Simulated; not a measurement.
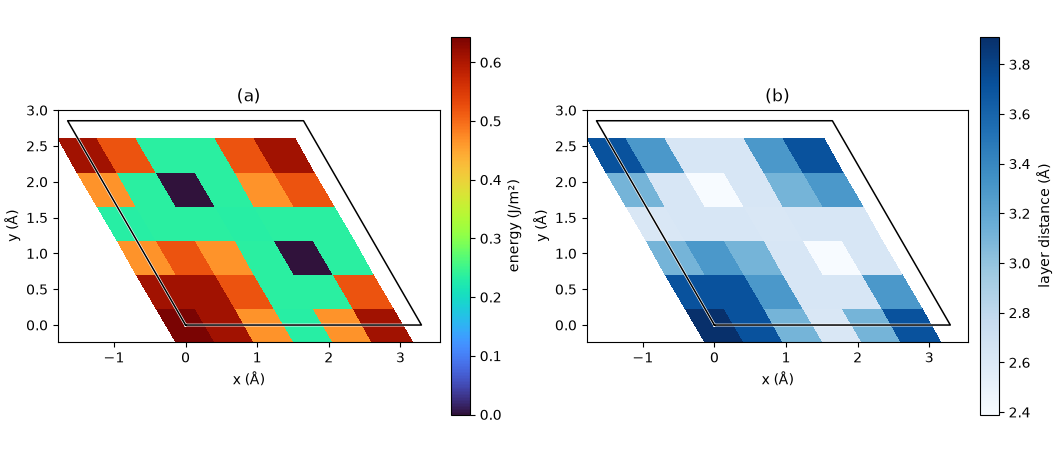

A bilayer of two MgO sheets of the honeycomb type (4 atoms in the cell). 
- The upper layer of a bilayer is slid over the lower one; relaxed at each slide: the heights of all atoms; the origin of the map has Mg3 above Mg1.
- Places are given modulo a cell vector. The map is drawn in real space over the plane of the slide.
- The grid has 6 × 6 points; 7 points were computed and 29 follow by symmetry.
- Energies: J/m², counted from the lowest grid point.
- The relaxed layer distance jumps between some neighbouring points.
- Level of theory: DFT PBE+D3(BJ), scalar-relativistic, plane waves, PAW. Settings: cutoff 420 eV, k-mesh 9×9×1, gaussian smearing 0.05 eV, no spin polarisation.

Panel (a) is the energy; panel (b) is the computed layer distance, in Å.

In the figure: one coloured cell a grid point, the outline of one cell of the plane.

How does the layer distance vary over the map, and what is it at the lowest grid point?

Answer. It runs from 2.39 Å at (2/6, 4/6) of the cell vectors to 3.91 Å at (0/6, 0/6) of the cell vectors. At the lowest grid point, (2/6, 4/6) of the cell vectors, it is 2.39 Å.

Run time: the run behind this (4 atoms in its input) took 5.4 min (wall time) on one thread of Intel Xeon Platinum 8375C (Ice Lake). Command: `dft run input.yaml --threads 1 --pin off --max-ram 3072MiB --backend cpu --events-out ev --progress --plain --runs-dir out`. The host was shared, so the time is rough. The program was a development build.
